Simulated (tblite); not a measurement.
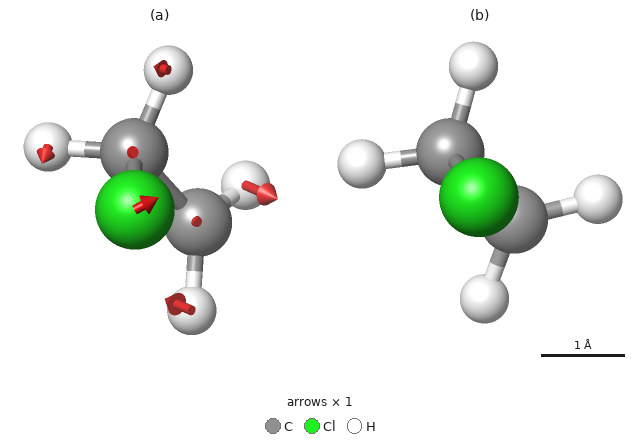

The structure of C2H4Cl (multiplicity 2) before (left) and after (right) a relaxation, at one scale. The red arrows give the displacements, at their true length.

Style: ball-and-stick. Shown from a free direction.

Level of theory: GFN2-xTB geometry optimisation, gas phase (tblite). 

Question: Summarise the run.

Answer: Over 38 geometry steps the energy falls by 14.3 kJ/mol. An H atom moves most after the best rigid fit: 0.68 Å. Largest moves by element: H 0.68 Å, Cl 0.33 Å, C 0.12 Å. Among the contacts that change: C–Cl 1.781 → 1.907 Å, C–C 1.471 → 1.426 Å, C–H 1.089 → 1.074 Å, C–H 1.100 → 1.086 Å. Bond angles that change, for instance: Cl–C–H 108.4° → 102.1°, C–C–H 111.3° → 115.0°, H–C–H 108.9° → 112.6°. Cost: 0.11 s on 1 thread of Arm Neoverse V1 (shared host).
